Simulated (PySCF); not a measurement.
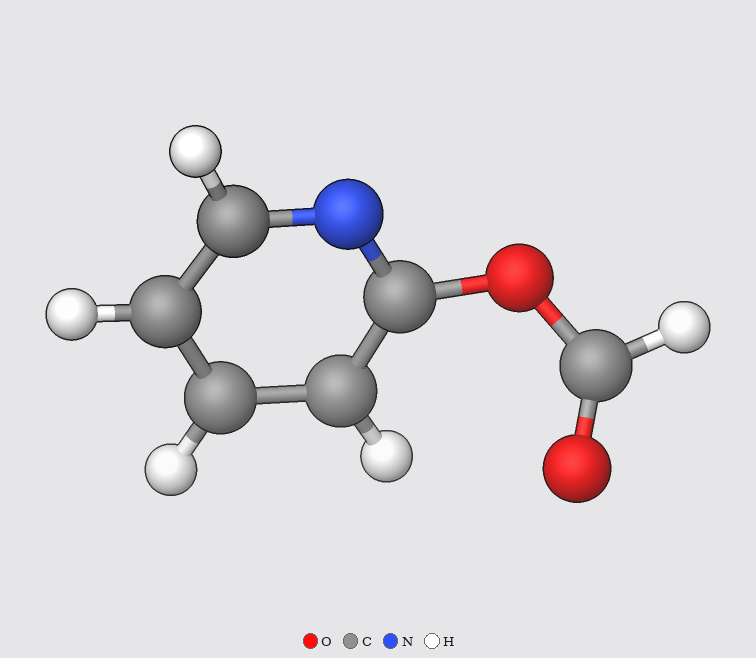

The computed structure is the end point of a GFN2-xTB optimisation. No frequency run is at hand to confirm it as a minimum. Method: B3LYP/pcJ-1, gas phase (PySCF 2.14.0).

### Give the dipole moment at this level.

2.14 D.

### What is the HOMO energy (Kohn–Sham orbital)?

−7.48 eV.

### What is the HOMO–LUMO gap?

6.20 eV.

The B3LYP/pcJ-1 indirect spin-spin coupling run behind this (14 atoms in its input) took 40 s of wall time on one thread (processor not recorded).
